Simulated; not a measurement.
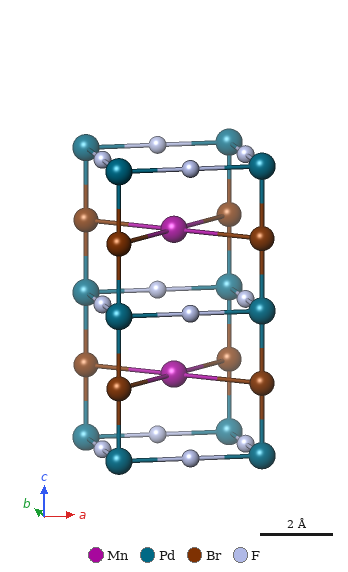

Solid MnPdBrF2 (a generated structure, set up in P4/mmm) (coarse preliminary run), before the relaxation. Style: ball-and-stick. Shown: the cell of the calculation, repeated 1 × 1 × 2 with one cell outlined, slightly off an axis.

Level of theory: DFT PBE, scalar-relativistic, plane waves, PAW.

Input file:
```yaml
crystal:
  lattice:
    - [4.13189673, 0.0, 0.0]
    - [0.0, 4.13189673, 0.0]
    - [0.0, 0.0, 4.13189673]
  atoms:
    - { symbol: Mn, position: [0.5, 0.5, 0.5], spin: 4.0 }
    - { symbol: Pd, position: [0.0, 0.0, 0.0] }
    - { symbol: Br, position: [0.0, 0.0, 0.5] }
    - { symbol: F, position: [0.5, 0.0, 0.0] }
    - { symbol: F, position: [0.0, 0.5, 0.0] }
basis:
  ecutwfc: 420
kpoints:
  mp_grid: { grid: [4, 4, 4] }
hamiltonian:
  xc: pbe
scf:
  occupations: { method: gaussian, width: 0.1 }
  lower_state_search: "off"
output:
  forces: true
  stress: true
  eigenvalues: true
  populations: true
magnetization:
  spin_polarized: true
relax:
  adjacent_minimum: "off"
  f_tol: 0.04
  max_steps: 70
  cell: { stress_tol: 0.4 }
```

Launched with:
```bash
dft run input.yaml --threads 1 --pin off --max-ram 2560MiB --backend cpu --events-out ev --progress --plain --runs-dir out
```

**Predict the outcome.**

The atoms keep their places relative to the cell (all moves are under 0.005 Å). Cell: a = b 4.132 → 4.128 Å (−0.1 %), c 4.132 → 5.640 Å (+36.5 %). Volume +36.3 %. Near-neighbour distances that change, for instance: Pd2–Br3 2.066 → 2.820 Å. The space group stays P4/mmm (No. 123). Over 10 accepted moves (13 points after the start) the energy falls by 714 meV per atom. All forces vanish by symmetry, so only the cell relaxes. Pressure: 42.56 GPa at the start and 0.02 GPa at the end. The SCF was repeated 3 times at an unchanged geometry on a basis and grid sized afresh for the cell, which shifted the energy by 62.8 meV per atom at most.

Final geometry:

```xyz
5
Lattice="4.1281 0.0000 0.0000 0.0000 4.1281 0.0000 0.0000 0.0000 5.6401" Properties=species:S:1:pos:R:3 pbc="T T T"
Mn    2.0640    2.0640    2.8201
Pd    4.1281    4.1281    5.6401
Br    4.1281    4.1281    2.8201
F     2.0640    4.1281    5.6401
F     4.1281    2.0640    5.6401
```

After the run, drawn alike:

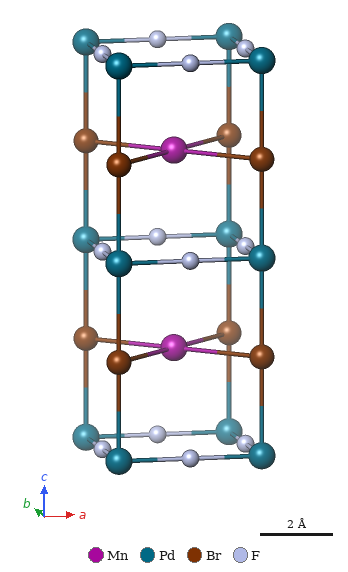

Limits of the set-up: the k-point mesh may be coarse for a cell with partly filled bands.

Cost: the PBE cell relaxation behind this (5 atoms in its input) needed 2.3 min on one thread of Intel Xeon at 2.7 GHz, with a peak memory of 0.48 GiB. The host was shared, so the time is rough. The program was a development build.
